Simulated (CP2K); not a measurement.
# UPBE/DZVP-MOLOPT-SR-GTH (core potential) run of SiHCl2O (SMILES [O][SiH](Cl)Cl)

Aim: the energy change on altering one bond length of SiHCl2O at UPBE/DZVP-MOLOPT-SR-GTH (core potential), from 2 runs. 

The calculation is run with CP2K 2026.2.

3 further runs of the same task are left out: 2 that didn't finish, 1 set aside as unsound or not needed.

**1. Starting point**

SiHCl2O has 5 atoms, charge 0, and is taken as a doublet. As SMILES, `[O][SiH](Cl)Cl`. Geometry: relaxed at PBE0-D4/def2-TZVP.

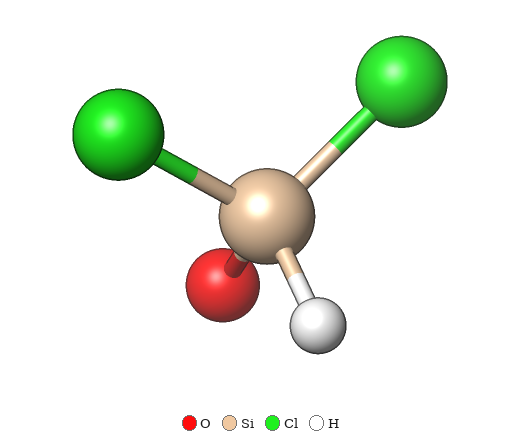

The structure, seen from a chosen angle (oxygen red, silicon light orange, chlorine green, hydrogen white).

**2. The energy at UPBE/DZVP-MOLOPT-SR-GTH (core potential)**

File molecule.inp:

```
&GLOBAL
 PROJECT_NAME molecule
 RUN_TYPE ENERGY
 PRINT_LEVEL MEDIUM
&END

&FORCE_EVAL
 METHOD QS
 &DFT
  BASIS_SET_FILE_NAME BASIS_MOLOPT
  POTENTIAL_FILE_NAME GTH_POTENTIALS
  CHARGE 0
  MULTIPLICITY 2
  UKS T
  &QS
   METHOD GPW
   EPS_DEFAULT 1.0E-10
  &END
  &MGRID
   CUTOFF 400
   REL_CUTOFF 50
   NGRIDS 4
  &END
  &POISSON
   PERIODIC NONE
   POISSON_SOLVER MULTIPOLE
  &END
  &SCF
   SCF_GUESS ATOMIC
   EPS_SCF 1.0E-05
   MAX_SCF 40
   &OT ON
    MINIMIZER DIIS
    PRECONDITIONER FULL_ALL
   &END
   &OUTER_SCF
    EPS_SCF 1.0E-05
    MAX_SCF 2
   &END
  &END
  &XC
   &XC_FUNCTIONAL PBE
   &END
  &END
  &PRINT
   &MOMENTS
    PERIODIC F
    REFERENCE COM
    MAX_MOMENT 1
   &END
   &MO_CUBES
    NLUMO 2
    NHOMO -1
    WRITE_CUBE F
   &END
   &HIRSHFELD OFF
   &END
  &END
 &END
 &SUBSYS
  &CELL
   ABC [angstrom] 9.6 10 9.8
   PERIODIC NONE
  &END
  &COORD
   O      0.092100    -0.719000     1.517100
   Si     0.084300    -0.040000     0.014900
   Cl    -0.523700     1.894600     0.060800
   Cl    -1.112100    -1.056100    -1.269800
   H      1.509200    -0.153100    -0.364300
  &END
  &TOPOLOGY
   &CENTER_COORDINATES
   &END
  &END
  &KIND O
   BASIS_SET DZVP-MOLOPT-SR-GTH-q6
   POTENTIAL GTH-PBE-q6
  &END
  &KIND Si
   BASIS_SET DZVP-MOLOPT-SR-GTH-q4
   POTENTIAL GTH-PBE-q4
  &END
  &KIND Cl
   BASIS_SET DZVP-MOLOPT-SR-GTH-q7
   POTENTIAL GTH-PBE-q7
  &END
  &KIND H
   BASIS_SET DZVP-MOLOPT-SR-GTH-q1
   POTENTIAL GTH-PBE-q1
  &END
 &END
&END
```

The run is started by

```bash
$ OMP_NUM_THREADS=1 cp2k.psmp -i molecule.inp > molecule.out 2>&1
```

What it wrote:

```text
CP2K| version string:                                       CP2K version 2026.2
 CP2K| Input file name                                              molecule.inp

 GLOBAL| Basis set file name                                        BASIS_MOLOPT
 GLOBAL| Potential file name                                      GTH_POTENTIALS
 GLOBAL| Coordinate file name                                      __STD_INPUT__
 GLOBAL| Method name                                                        CP2K
 GLOBAL| Project name                                                   molecule
 GLOBAL| Run type                                                         ENERGY
 GLOBAL| FFT library                                                       FFTW3
 GLOBAL| Diagonalization library                                       ScaLAPACK
 GLOBAL| Global print level                                               MEDIUM
 GLOBAL| Total number of message passing processes                             1
 GLOBAL| Number of threads for this process                                    1
 GLOBAL| CPU model name                                                  UNKNOWN

 CELL| Volume [angstrom^3]:                                           940.800000
 CELL| Vector a [angstrom]:       9.600     0.000     0.000   |a| =     9.600000
 CELL| Vector b [angstrom]:       0.000    10.000     0.000   |b| =    10.000000
 CELL| Vector c [angstrom]:       0.000     0.000     9.800   |c| =     9.800000
 CELL| Angle (b,c), alpha [degree]:                                    90.000000
 CELL| Angle (a,c), beta  [degree]:                                    90.000000
 CELL| Angle (a,b), gamma [degree]:                                    90.000000
 CELL| Numerically orthorhombic:                                             YES
 CELL| Periodicity                                                          NONE

 GENERATE|  Preliminary Number of Bonds generated:                             0
 GENERATE|  Achieved consistency in connectivity generation.

 PW_GRID| Information for grid number                                          1
 PW_GRID| Cutoff [a.u.]                                                     31.8
 PW_GRID| spherical cutoff:                                                   NO
 PW_GRID|   Bounds   1              0      49                Points:          50
 PW_GRID|   Bounds   2              0      49                Points:          50
 PW_GRID|   Bounds   3              0      49                Points:          50
 PW_GRID| Volume element (a.u.^3)  0.5079E-01     Volume (a.u.^3)      6348.8332
 PW_GRID| Grid span                                                    HALFSPACE

 DFT| Spin unrestricted (spin-polarized) Kohn-Sham calculation               UKS
 DFT| Multiplicity                                                             2
 DFT| Number of spin states                                                    2
 DFT| Charge                                                                   0
 DFT| Self-interaction correction (SIC)                                       NO
 DFT| Cutoffs: density                                              1.000000E-10
 DFT|          gradient                                             1.000000E-10
 DFT|          tau                                                  1.000000E-10
 DFT|          cutoff_smoothing_range                               0.000000E+00
 DFT| XC density smoothing                                                  NONE
 DFT| XC derivatives                                                          PW

 FUNCTIONAL| PBE:

 QS| Method:                                                                 GPW
 QS| Density plane wave grid type                        NON-SPHERICAL FULLSPACE
 QS| Number of grid levels:                                                    4
 QS| Density cutoff [a.u.]:                                                200.0
 QS| Multi grid cutoff [a.u.]: 1) grid level                               200.0
 QS|                           2) grid level                                66.7
 QS|                           3) grid level                                22.2
 QS|                           4) grid level                                 7.4
 QS| Grid level progression factor:                                          3.0
 QS| Relative density cutoff [a.u.]:                                        25.0
 QS| Interaction thresholds: eps_pgf_orb:                                1.0E-05
 QS|                         eps_filter_matrix:                          0.0E+00
 QS|                         eps_core_charge:                            1.0E-12
 QS|                         eps_rho_gspace:                             1.0E-10
 QS|                         eps_rho_rspace:                             1.0E-10
 QS|                         eps_gvg_rspace:                             1.0E-05
 QS|                         eps_ppl:                                    1.0E-02
 QS|                         eps_ppnl:                                   1.0E-07

 ATOMIC KIND INFORMATION

  1. Atomic kind: O                                     Number of atoms:       1

     Orbital Basis Set                                     DZVP-MOLOPT-SR-GTH-q6

       Number of orbital shell sets:                                           1
       Number of orbital shells:                                               5
       Number of primitive Cartesian functions:                                5
[... 174 lines left out ...]
  Step     Update method      Time    Convergence         Total energy    Change
[... 3 lines left out ...]
  Decoupling Energy:                                               0.0133264727
[... 3 lines left out ...]
  Decoupling Energy:                                               0.0001202634
[... 3 lines left out ...]
  Decoupling Energy:                                               0.0001062206
[... 3 lines left out ...]
  Decoupling Energy:                                               0.0001111896
[... 3 lines left out ...]
  Decoupling Energy:                                               0.0000980015
[... 3 lines left out ...]
  Decoupling Energy:                                               0.0001045663
[... 3 lines left out ...]
  Decoupling Energy:                                               0.0001154191
[... 3 lines left out ...]
  Decoupling Energy:                                               0.0001219853
[... 3 lines left out ...]
  Decoupling Energy:                                               0.0001243149
[... 3 lines left out ...]
  Decoupling Energy:                                               0.0001248387
[... 3 lines left out ...]
  Decoupling Energy:                                               0.0001238501
[... 3 lines left out ...]
  Decoupling Energy:                                               0.0001210271
[... 3 lines left out ...]
  Decoupling Energy:                                               0.0001169474
[... 3 lines left out ...]
  Decoupling Energy:                                               0.0001104311
[... 3 lines left out ...]
  Decoupling Energy:                                               0.0001068457
[... 3 lines left out ...]
  Decoupling Energy:                                               0.0001042571
[... 3 lines left out ...]
  Decoupling Energy:                                               0.0001136794
[... 3 lines left out ...]
  Decoupling Energy:                                               0.0001135184
[... 3 lines left out ...]
  Decoupling Energy:                                               0.0001081191
[... 3 lines left out ...]
  Decoupling Energy:                                               0.0001133466
[... 12 lines left out ...]
  Hartree energy:                                              50.96344493546784
[... 2 lines left out ...]
  Total energy:                                               -50.53583168375511
[... 14 lines left out ...]
  Step     Update method      Time    Convergence         Total energy    Change
[... 3 lines left out ...]
  Decoupling Energy:                                               0.0001121348
[... 3 lines left out ...]
  Decoupling Energy:                                               0.0001118131
[... 3 lines left out ...]
  Decoupling Energy:                                               0.0001124679
[... 1 line left out ...]
  Decoupling Energy:                                               0.0001129282
     7 OT DIIS     0.15E+00    1.5     0.00004923       -50.5359135857 -1.61E-05
  Decoupling Energy:                                               0.0001139802
     8 OT DIIS     0.15E+00    1.5     0.00003148       -50.5359227449 -9.16E-06
  Decoupling Energy:                                               0.0001143065
     9 OT DIIS     0.15E+00    1.6     0.00001347       -50.5359254474 -2.70E-06
  Decoupling Energy:                                               0.0001146102
    10 OT DIIS     0.15E+00    1.6     0.00000870       -50.5359257314 -2.84E-07

  *** SCF run converged in    10 steps ***

  Electronic density on regular grids:        -24.9999999995        0.0000000005
  Core density on regular grids:               24.9999999979       -0.0000000021
  Total charge density on r-space grids:       -0.0000000016
  Total charge density g-space grids:          -0.0000000016

  Overlap energy of the core charge distribution:               0.00000001794153
  Self energy of the core charge distribution:               -120.62220906074114
  Core Hamiltonian energy:                                     29.98865275646263
  Hartree energy:                                              50.96532912590398
  Exchange-correlation energy:                                -10.86769857100253

  Total energy:                                               -50.53592573143553

  outer SCF iter =    2 RMS gradient =   0.87E-05 energy =        -50.5359257314
  outer SCF loop converged in   2 iterations or   50 steps

  Integrated spin density:                                          1.0000000001
  Integrated absolute spin density:                                 1.0648856755
  Ideal and single determinant S**2 :                    0.750000       0.753332

 !-----------------------------------------------------------------------------!
                     Mulliken Population Analysis

 #  Atom  Element  Kind  Atomic population (alpha,beta) Net charge  Spin moment
       1     O        1         3.565699     2.671989    -0.237688     0.893711
       2     Si       2         1.853149     1.853029     0.293821     0.000120
       3     Cl       3         3.543184     3.525984    -0.069168     0.017200
       4     Cl       3         3.543974     3.526984    -0.070957     0.016990
       5     H        4         0.493994     0.422014     0.083992     0.071979
 # Total charge and spin       13.000000    12.000000    -0.000000     1.000000

 !-----------------------------------------------------------------------------!

 ELECTRIC/MAGNETIC MOMENTS
  Reference Point [Bohr]              7.83806256      8.93242926      8.72398111
  Charges
    Electronic=    -25.00000000    Core=    25.00000000    Total=    -0.00000000
  Dipoles are based on the traditional operator.
  Dipole moment [Debye]
    X=  0.6308926E+00 Y=  0.3963785E+00 Z= -0.1112933E+01  Total=      1.3393134

  Eigenvalues of the occupied subspace spin            1
 ---------------------------------------------
      -0.92904596     -0.79717997     -0.77579826     -0.50326898
      -0.41923428     -0.40086803     -0.38415342     -0.35542103
      -0.32722075     -0.32401798     -0.30946171     -0.30770677
      -0.29186763
 Fermi Energy [eV] :   -7.942122

  Eigenvalues of the occupied subspace spin            2
 ---------------------------------------------
      -0.87792322     -0.79440650     -0.77505326     -0.49670004
      -0.39881234     -0.39458921     -0.36948201     -0.32475806
      -0.32030646     -0.30633239     -0.30546411     -0.28246841
 Fermi Energy [eV] :   -7.686356

  Using OT eigensolver for additional unoccupied orbitals spin            1
  Lowest Eigenvalues of the unoccupied subspace spin            1
 -----------------------------------------------------
 OT| Eigensolver reached convergence in 273 iterations
      -0.03230381     -0.01146913

  Using OT eigensolver for additional unoccupied orbitals spin            2
  Lowest Eigenvalues of the unoccupied subspace spin            2
 -----------------------------------------------------
 OT| Eigensolver reached convergence in 175 iterations
      -0.25132233     -0.02749772

 HOMO - LUMO gap [eV] :    7.063091
 HOMO - LUMO gap [eV] :    0.847528

 ENERGY| Total FORCE_EVAL ( QS ) energy [hartree]            -50.535925731435526

 MEMORY| Estimated peak process memory [MiB]                                 975

 -------------------------------------------------------------------------------
 ----                             MULTIGRID INFO                            ----
 -------------------------------------------------------------------------------
 count for grid        1:          11403          cutoff [a.u.]          200.00
 count for grid        2:           8524          cutoff [a.u.]           66.67
 count for grid        3:           5249          cutoff [a.u.]           22.22
 count for grid        4:           1009          cutoff [a.u.]            7.41
 total gridlevel count  :          26185

 -------------------------------------------------------------------------------
 -                                                                             -
 -                                T I M I N G                                  -
 -                                                                             -
 -------------------------------------------------------------------------------
 SUBROUTINE                       CALLS  ASD         SELF TIME        TOTAL TIME
                                MAXIMUM       AVERAGE  MAXIMUM  AVERAGE  MAXIMUM
 CP2K                                 1  1.0    0.133    0.133   79.557   79.557
 qs_energies                          1  2.0    0.000    0.000   79.077   79.077
 scf_env_do_scf                       1  3.0    0.000    0.000   77.324   77.324
 scf_env_do_scf_inner_loop           50  4.0    0.004    0.004   74.643   74.643
 qs_ks_update_qs_env                 52  5.0    0.000    0.000   65.183   65.183
 rebuild_ks_matrix                   50  6.0    0.000    0.000   65.180   65.180
 qs_ks_build_kohn_sham_matrix        50  7.0    0.006    0.006   65.180   65.180
 qs_vxc_create                       50  8.0    0.001    0.001   53.174   53.174
 xc_vxc_pw_create                    50  9.0    0.900    0.900   53.173   53.173
 fft_wrap_pw1pw2                   1661 10.4    0.026    0.026   46.479   46.479
 fft_wrap_pw1pw2_200               1055 11.9    0.306    0.306   44.613   44.613
 xc_rho_set_and_dset_create          50 10.0    0.849    0.849   30.201   30.201
 xc_pw_derive                       600 11.0    0.006    0.006   28.645   28.645
 fft3d_s                           1662 12.4   26.629   26.629   26.639   26.639
 xc_pw_divergence                   100 10.0    0.003    0.003   21.439   21.439
 -------------------------------------------------------------------------------

 -------------------------------------------------------------------------------
```

It took 80 s on 1 thread of Arm Neoverse V2, shared host; peak memory 0.95 GiB.

[end of part 1 of 2]
